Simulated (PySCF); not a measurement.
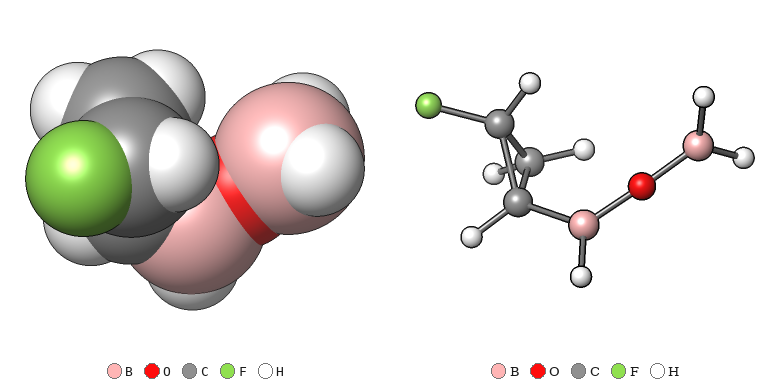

The same structure drawn twice, from different directions.

Computed geometry: GFN2-xTB optimisation. No frequency run is at hand to confirm it as a minimum.

Question: Give the formula.

Answer: C₃H₇B₂FO, 14 atoms: 3 carbon, 7 hydrogen, 2 boron, 1 fluorine and 1 oxygen.

Question: Name functional groups in it.

Answer: Among them: C–F bond, B–H bond.

The parts below concern this one geometry. Atoms keep their numbers from picture to picture.

**Geometry**

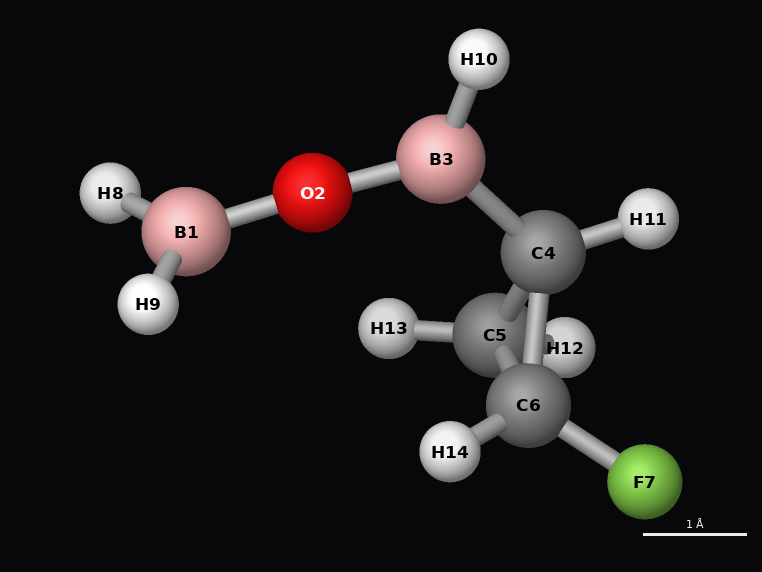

Numbered structure. No frequency run is at hand to confirm it as a minimum.

Give the bond lengths.

```tsv
bond	length (Å)	order
B1–O2	1.296	single
B1–H8	1.180	single
B1–H9	1.180	single
O2–B3	1.301	single
B3–C4	1.578	single
B3–H10	1.179	single
C4–C5	1.520	single
C4–C6	1.506	single
C4–H11	1.083	single
C5–C6	1.482	single
C5–H12	1.079	single
C5–H13	1.080	single
C6–F7	1.365	single
C6–H14	1.083	single
```

**Spin–spin coupling**

No frequency run is at hand to confirm it as a minimum. Level of theory: B3LYP/pcJ-1 indirect spin-spin coupling, non-relativistic, gas phase (PySCF 2.14.0). Isotopes: 11B, 13C, 19F, 1H, 17O.

Give the spin–spin coupling constants of these pairs, with the number of bonds between them: B3/C5, C4/F7, F7/H14, B1/H10, B3/H13, F7/H12, F7/H13.

```json
{"pair": "B3, C5", "bonds apart": "2", "J (Hz)": "−1.8"}
{"pair": "C4, F7", "bonds apart": "2", "J (Hz)": "5.0"}
{"pair": "F7, H14", "bonds apart": "2", "J (Hz)": "71.5"}
{"pair": "B1, H10", "bonds apart": "3", "J (Hz)": "1.7"}
{"pair": "B3, H13", "bonds apart": "3", "J (Hz)": "6.0"}
{"pair": "F7, H12", "bonds apart": "3", "J (Hz)": "17.3"}
{"pair": "F7, H13", "bonds apart": "3", "J (Hz)": "7.5"}
```

Density functionals are unreliable for couplings to fluorine, so those rows may be far off.

**Electronic properties**

No frequency run is at hand to confirm it as a minimum. Level of theory: B3LYP/pcJ-1, gas phase (PySCF 2.14.0).

What does the calculation give?

- dipole moment: 1.17 D
- HOMO energy (Kohn–Sham orbital): −7.80 eV
- LUMO energy (Kohn–Sham orbital): −0.99 eV
- HOMO–LUMO gap: 6.81 eV

**Quadrupole coupling**

No frequency run is at hand to confirm it as a minimum. Electric field gradients from the ground-state density, B3LYP/pcJ-1 (PySCF 2.14.0), non-relativistic apart from any core potentials.

Give the largest field-gradient component, the quadrupole coupling constant and the asymmetry for 11B at B1 (Q = 40.59 mb), 17O at O2 (Q = −25.6 mb), 11B at B3 (Q = 40.59 mb).

```
atom  V_zz (a.u.)  e²qQ/h (MHz)     η
  B1        0.441          4.21  0.47
  O2        0.743         −4.47  0.32
  B3        0.407          3.88  0.51
```

The geometry is semi-empirical. Around B such bond lengths and angles can be off by a tenth of an ångström or more and by several degrees, and values that hang on the shape move with them.

The B3LYP/pcJ-1 indirect spin-spin coupling run behind this (14 atoms in its input) needed 2.5 min of wall time on one thread of Intel Xeon at 2.5 GHz, with a peak memory of 0.97 GiB. The host was shared, so the time is rough.
